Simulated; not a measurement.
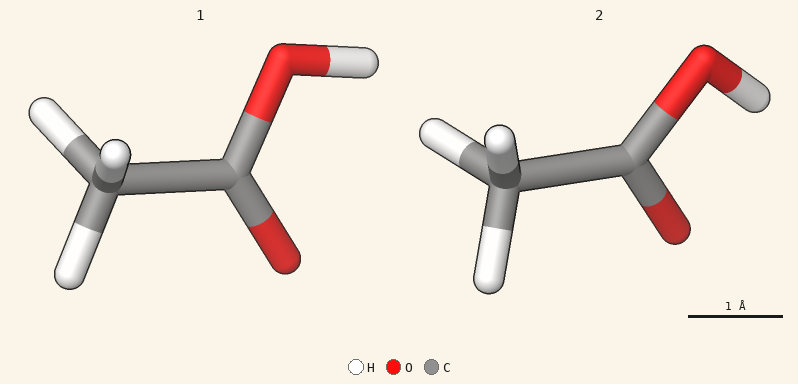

Two geometries of C$_{2}$H$_{4}$O$_{2}$ (started from a transition state, displaced along its imaginary mode), drawn at one scale. One is the start of a relaxation, the other its converged end. A stick model, seen at a tilt.

Method: RKS PBE0-D4/def2-TZVP. (force threshold 0.005 eV/Å; at most 200 steps)

Question: Which one is relaxed?

Answer: Structure 1 is the relaxed one. After 15 geometry steps the energy has fallen by 0.797 eV. Largest force component: 3.9 eV/Å at the start, 0.0012 eV/Å at the end. An O atom moves most after the best rigid fit: 0.40 Å. Largest moves by element: O 0.40 Å, H 0.38 Å, C 0.17 Å. Among the contacts that change: H–O 0.904 → 0.967 Å, C–C 1.484 → 1.495 Å, C–O 1.341 → 1.346 Å, C–O 1.204 → 1.200 Å. Bond angles that change, for instance: H–O–C 84.9° → 106.4°, O–C–C 124.8° → 111.6°, O–C–O 110.6° → 122.4°. Groups turn about C–C by about 30°. The run took roughly 70 core-seconds on a shared host.
